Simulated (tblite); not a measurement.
Run report: C₆H₁₀O₂Si, geometry relaxation (part 1 of 2)

C₆H₁₀O₂Si, computed with GFN2-xTB geometry optimisation, gas phase (tblite 0.8.0).

It belongs to a series of runs on one base structure; here: CH2 replaced by C=O.

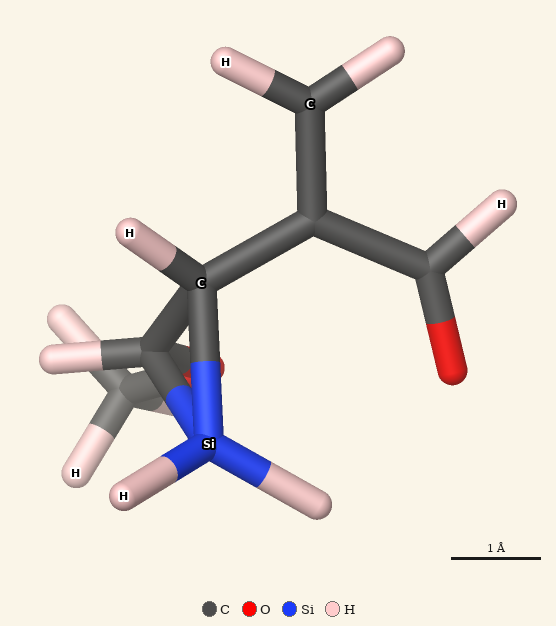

*The starting structure (stick view, seen at a tilt).*

Results in brief:

```json
{"quantity": "outcome", "value": "converged"}
{"quantity": "total energy", "value": "−753.7649 eV"}
{"quantity": "hardware", "value": "1 CPU thread, shared host"}
{"quantity": "wall time", "value": "3.2 s"}
{"quantity": "peak memory", "value": "0.18 GiB"}
```

The input:
```
{"job": {"kind": "relax", "xc": "GFN2-xTB", "basis": "xTB"}, "charge": 0, "multiplicity": 1}
C     -2.695300     0.314400     0.022700
C     -1.495300    -0.198800     0.320200
C     -1.187600    -0.311800     1.741800
O     -0.166600    -0.734600     2.252200
C     -0.660900    -0.590000    -0.798100
Si     0.685900    -1.812200    -0.456500
C      0.713700    -0.018800    -1.018300
O      1.322200     0.831600    -0.117200
C      2.272000     1.575300    -0.808800
H     -2.990800     0.421900    -1.026500
H     -3.380000     0.619600     0.813400
H     -1.984100     0.034700     2.433700
H     -1.217200    -0.691400    -1.775300
H      1.123800    -2.000000     0.904300
H      0.923400    -2.846300    -1.461400
H      1.086200     0.059000    -2.050300
H      1.863000     2.193400    -1.624000
H      3.046400     0.892500    -1.247100
H      2.731500     2.270900    -0.066600
```

The first line tells a small driver script what to run in tblite; the rest is the geometry in Å.

Run as:
```bash
OMP_NUM_THREADS=1 python <driver script> task.json out
```

Log:
```
step      E/eV     max force
  0    -752.91647    2.271
  1    -753.10888    1.448
  2    -753.20137    1.253
  3    -753.28613    0.801
  4    -753.36466    0.568
  5    -753.39308    0.504
  6    -753.41642    0.394
  7    -753.43259    0.345
  8    -753.45011    0.340
  9    -753.46524    0.368
 10    -753.48074    0.308
 11    -753.49572    0.274
 12    -753.50767    0.236
 13    -753.51603    0.199
 14    -753.52277    0.206
 15    -753.52919    0.203
 16    -753.53523    0.231
 17    -753.54011    0.199
 18    -753.54423    0.154
 19    -753.54892    0.157
 20    -753.55494    0.188
 21    -753.56180    0.200
 22    -753.56909    0.218
 23    -753.57755    0.227
 24    -753.58764    0.276
 25    -753.59787    0.267
 26    -753.60607    0.216
 27    -753.61170    0.186
 28    -753.61631    0.141
 29    -753.62121    0.153
 30    -753.62634    0.167
 31    -753.63120    0.158
 32    -753.63545    0.183
 33    -753.63935    0.214
 34    -753.64356    0.180
 35    -753.65118    0.164
 36    -753.65685    0.180
 37    -753.66401    0.166
 38    -753.66888    0.162
 39    -753.67289    0.159
 40    -753.67690    0.159
 41    -753.68032    0.142
 42    -753.68260    0.154
 43    -753.68455    0.137
 44    -753.68646    0.145
 45    -753.69043    0.192
 46    -753.69324    0.178
 47    -753.69680    0.127
 48    -753.69896    0.106
 49    -753.70082    0.112
 50    -753.70288    0.119
 51    -753.70533    0.150
 52    -753.70758    0.125
 53    -753.70907    0.081
 54    -753.71007    0.090
 55    -753.71115    0.103
 56    -753.71323    0.115
 57    -753.71529    0.128
 58    -753.71728    0.140
 59    -753.71905    0.142
 60    -753.72131    0.116
 61    -753.72327    0.178
 62    -753.72597    0.172
 63    -753.72850    0.098
 64    -753.73100    0.088
 65    -753.73231    0.104
 66    -753.73479    0.121
 67    -753.73702    0.131
 68    -753.73951    0.112
 69    -753.73383    0.470
 70    -753.74291    0.103
 71    -753.74462    0.097
 72    -753.74619    0.318
 73    -753.75006    0.085
 74    -753.75127    0.086
 75    -753.75283    0.124
 76    -753.75387    0.065
 77    -753.75463    0.062
 78    -753.75572    0.078
 79    -753.75671    0.073
 80    -753.75780    0.077
 81    -753.75848    0.058
 82    -753.75885    0.038
 83    -753.75907    0.039
 84    -753.75936    0.041
 85    -753.75971    0.042
 86    -753.76007    0.043
 87    -753.76043    0.040
 88    -753.76084    0.048
 89    -753.76128    0.044
 90    -753.76165    0.039
 91    -753.76192    0.035
 92    -753.76218    0.037
 93    -753.76246    0.045
 94    -753.76272    0.034
 95    -753.76292    0.031
 96    -753.76307    0.026
 97    -753.76322    0.032
 98    -753.76340    0.038
 99    -753.76361    0.028
100    -753.76379    0.027
101    -753.76395    0.027
102    -753.76409    0.028
103    -753.76421    0.026
104    -753.76433    0.022
105    -753.76444    0.024
106    -753.76454    0.028
107    -753.76464    0.028
108    -753.76472    0.022
109    -753.76480    0.018
110    -753.76486    0.014
111    -753.76490    0.012
112    -753.76492    0.010
```

Trajectory as extended XYZ (Å, eV, eV/Å), 12 of the 113 frames kept, from step=0 to step=112:
```
19
Properties=species:S:1:pos:R:3:forces:R:3 step=0 energy=-752.91647
C    -2.6953    0.3144    0.0227   -0.7120   0.2590  -0.0610
C    -1.4953   -0.1988    0.3202   -0.8860   0.7570  -0.1160
C    -1.1876   -0.3118    1.7418    1.1310  -0.2730   0.7870
O    -0.1666   -0.7346    2.2522   -0.5990   0.2150  -0.5420
C    -0.6609   -0.5900   -0.7981   -0.8880  -0.0800  -1.1400
Si    0.6859   -1.8122   -0.4565    1.2730  -1.8250   0.4560
C     0.7137   -0.0188   -1.0183    0.9370  -1.2780  -0.7390
O     1.3222    0.8316   -0.1172   -0.1970   1.1340  -0.2590
C     2.2720    1.5753   -0.8088    1.1690   0.6270   0.5800
H    -2.9908    0.4219   -1.0265   -0.0940   0.0790   0.6890
H    -3.3800    0.6196    0.8134    0.0430  -0.1140  -0.4770
H    -1.9841    0.0347    2.4337   -0.1370   0.0720  -0.3830
H    -1.2172   -0.6914   -1.7753    0.3990   0.2220   1.1050
H     1.1238   -2.0000    0.9043   -0.0040  -0.2100  -0.2230
H     0.9234   -2.8463   -1.4614   -0.1510   0.1190   0.0590
H     1.0862    0.0590   -2.0503   -0.7320   0.5230   0.3000
H     1.8630    2.1934   -1.6240   -0.1600  -0.1970   0.1360
H     3.0464    0.8925   -1.2471   -0.2790   0.5270   0.3300
H     2.7315    2.2709   -0.0666   -0.1120  -0.5580  -0.5020
19
Properties=species:S:1:pos:R:3:forces:R:3 step=10 energy=-753.48074
C    -2.7354    0.3478    0.0160   -0.0770  -0.0390  -0.0040
C    -1.5215   -0.1417    0.2995   -0.0160  -0.0410   0.0680
C    -1.1690   -0.2692    1.7137   -0.0170   0.0060   0.0410
O    -0.1559   -0.7386    2.1637    0.0240   0.0050  -0.0280
C    -0.6316   -0.6546   -0.7400   -0.0400  -0.0480  -0.0500
Si    0.7808   -1.9187   -0.4283   -0.0290   0.1970  -0.0120
C     0.7719   -0.1092   -1.0120    0.2910  -0.0640   0.0400
O     1.2701    0.9103   -0.1784   -0.1370   0.0540  -0.1650
C     2.3005    1.6265   -0.8003    0.0260  -0.0190   0.0680
H    -3.0972    0.4583   -0.9861    0.0060  -0.0160  -0.2380
H    -3.4285    0.6316    0.7827   -0.0620   0.1080   0.2060
H    -1.9810    0.0777    2.3828    0.0760   0.0930   0.0900
H    -1.1689   -0.7127   -1.6767   -0.1330  -0.2070  -0.1860
H     1.1905   -2.1698    0.9292    0.0700  -0.1590  -0.1730
H     0.9035   -2.9149   -1.4947   -0.0430   0.1010   0.1270
H     0.9222    0.1249   -2.0697   -0.0240   0.0200   0.1120
H     1.9233    2.2395   -1.6319   -0.0050  -0.0520   0.0370
H     3.0711    0.9509   -1.1811    0.1040  -0.0580  -0.0610
H     2.7454    2.2713   -0.0505   -0.0130   0.1180   0.1290
19
Properties=species:S:1:pos:R:3:forces:R:3 step=20 energy=-753.55494
C    -2.7711    0.3482    0.0101    0.0030   0.0500  -0.0170
C    -1.5594   -0.1480    0.2874    0.1050   0.0150  -0.0620
C    -1.1489   -0.2399    1.6892    0.0160   0.0420  -0.0490
O    -0.1295   -0.7506    2.0767    0.0560  -0.0530  -0.0120
C    -0.6630   -0.6824   -0.7400    0.0850  -0.0710  -0.1000
Si    0.7787   -1.8941   -0.3890    0.0400   0.0130  -0.0150
C     0.7464   -0.0986   -1.0177    0.1220  -0.0140  -0.0160
O     1.2052    0.9651   -0.2126   -0.1080  -0.0210   0.0540
C     2.2997    1.6434   -0.7707   -0.0220  -0.0400   0.0840
H    -3.1302    0.4390   -0.9972   -0.0550  -0.0300  -0.1210
H    -3.4330    0.6891    0.7839   -0.0710   0.0280   0.1050
H    -1.8884    0.1805    2.3999    0.0970   0.0340   0.0090
H    -1.1897   -0.8490   -1.6796   -0.0090   0.0620   0.0800
H     1.3030   -2.3536    0.8734   -0.0200   0.0990  -0.0660
H     0.8690   -2.8780   -1.4718   -0.0150   0.0810   0.0090
H     0.9085    0.1342   -2.0769   -0.0930  -0.1190   0.1120
H     1.9896    2.2488   -1.6298   -0.0270   0.0450  -0.0610
H     3.0916    0.9643   -1.0971    0.0120  -0.1850  -0.0070
H     2.7118    2.2909   -0.0001   -0.1160   0.0640   0.0730
19
Properties=species:S:1:pos:R:3:forces:R:3 step=31 energy=-753.63120
C    -2.7778    0.3654   -0.0064   -0.0120   0.0500   0.0570
C    -1.5516   -0.1126    0.2430   -0.0230  -0.0860  -0.1130
C    -1.0110   -0.1597    1.5986   -0.0290  -0.0160  -0.1210
O    -0.0410   -0.8234    1.8774    0.0660   0.0660   0.1270
C    -0.7055   -0.7251   -0.7739    0.0420  -0.0810  -0.0820
Si    0.7677   -1.8817   -0.3333    0.0100  -0.0310  -0.0380
C     0.6931   -0.1199   -1.0127   -0.0040   0.0360  -0.0190
O     1.0021    1.0229   -0.2536    0.0380   0.0100   0.1070
C     2.2051    1.6143   -0.6632    0.0220  -0.0040  -0.0340
H    -3.1914    0.3537   -1.0022   -0.0010   0.0150   0.0810
H    -3.3965    0.7678    0.7757   -0.0550   0.0230   0.0430
H    -1.5609    0.4052    2.3731    0.0540  -0.0020  -0.0670
H    -1.2323   -0.9181   -1.7033   -0.0590   0.0120   0.0230
H     1.4641   -2.3982    0.8198   -0.0720   0.0260  -0.0590
H     0.8481   -2.7527   -1.5169    0.0620  -0.0590   0.1010
H     0.9049    0.0408   -2.0696   -0.0140   0.0570  -0.0860
H     2.0652    2.1598   -1.6056   -0.0010   0.0560  -0.0170
H     2.9862    0.8646   -0.8258    0.0490  -0.0600   0.1080
H     2.5216    2.3060    0.1167   -0.0740  -0.0120  -0.0110
19
Properties=species:S:1:pos:R:3:forces:R:3 step=41 energy=-753.68032
C    -2.7803    0.3682    0.0274    0.0150   0.0170  -0.0080
C    -1.5505   -0.1400    0.1941   -0.0440   0.0260  -0.0370
C    -0.8816   -0.0940    1.4912   -0.0200   0.0460  -0.0300
O     0.0749   -0.7855    1.7542   -0.0340   0.0870   0.0480
C    -0.7486   -0.7828   -0.8432    0.0030  -0.0170   0.0450
Si    0.7726   -1.8800   -0.3690   -0.0320   0.0140   0.0190
C     0.6313   -0.1281   -1.0687    0.0470  -0.0040   0.0050
O     0.8695    1.0222   -0.2929    0.0280   0.0450   0.0820
C     2.1328    1.5724   -0.5470    0.0020   0.0230  -0.0600
H    -3.2779    0.3343   -0.9293    0.0310  -0.0340   0.0620
H    -3.3342    0.8244    0.8335    0.0920  -0.0630   0.0000
H    -1.2965    0.6061    2.2349   -0.0280  -0.0490   0.0140
H    -1.2990   -0.9662   -1.7607    0.0170  -0.0600   0.0360
H     1.4990   -2.3858    0.7739   -0.0450   0.0240  -0.0560
H     0.9354   -2.8012   -1.4999   -0.0380   0.0150  -0.0650
H     0.8559    0.0663   -2.1164    0.0100  -0.0370  -0.1370
H     2.1543    2.0334   -1.5449    0.0430   0.0070   0.0080
H     2.9190    0.8079   -0.5065   -0.0220   0.0200   0.0940
H     2.3142    2.3379    0.2075   -0.0230  -0.0590  -0.0200
19
Properties=species:S:1:pos:R:3:forces:R:3 step=51 energy=-753.70533
C    -2.7647    0.3581    0.0530   -0.0110  -0.0200   0.0000
C    -1.5233   -0.1306    0.1659   -0.0350  -0.0500   0.1370
C    -0.8262   -0.0225    1.4477    0.0060   0.0350   0.0510
O     0.1430   -0.6856    1.7346   -0.0710   0.0540  -0.0140
C    -0.7496   -0.8086   -0.8691   -0.0430   0.0080   0.0540
Si    0.7801   -1.8847   -0.4260    0.0180   0.0870   0.0550
C     0.6143   -0.1362   -1.1390    0.0690   0.0150   0.0210
O     0.8162    1.0207   -0.3643    0.0210   0.0630   0.0530
C     2.1087    1.5481   -0.4795    0.0180   0.0230  -0.0470
H    -3.3328    0.2888   -0.8600    0.0370  -0.0300   0.0270
H    -3.2542    0.8256    0.8935    0.0080  -0.0090  -0.0620
H    -1.2567    0.6938    2.1723    0.0310  -0.0710  -0.0470
H    -1.3246   -1.0563   -1.7532   -0.0110   0.0500  -0.0560
H     1.4771   -2.3669    0.7399   -0.0170  -0.0190  -0.0490
H     0.9211   -2.7937   -1.5679    0.0090  -0.0290  -0.0250
H     0.8293    0.0565   -2.1910   -0.0090  -0.0300  -0.0830
H     2.2672    1.9461   -1.4917    0.0850  -0.0270   0.0110
H     2.8788    0.7936   -0.2687   -0.0820   0.0180   0.0070
H     2.1865    2.3632    0.2415   -0.0230  -0.0680  -0.0350
```

Hardware used: one thread of Intel Xeon at 2.5 GHz. The machine was shared with other jobs.
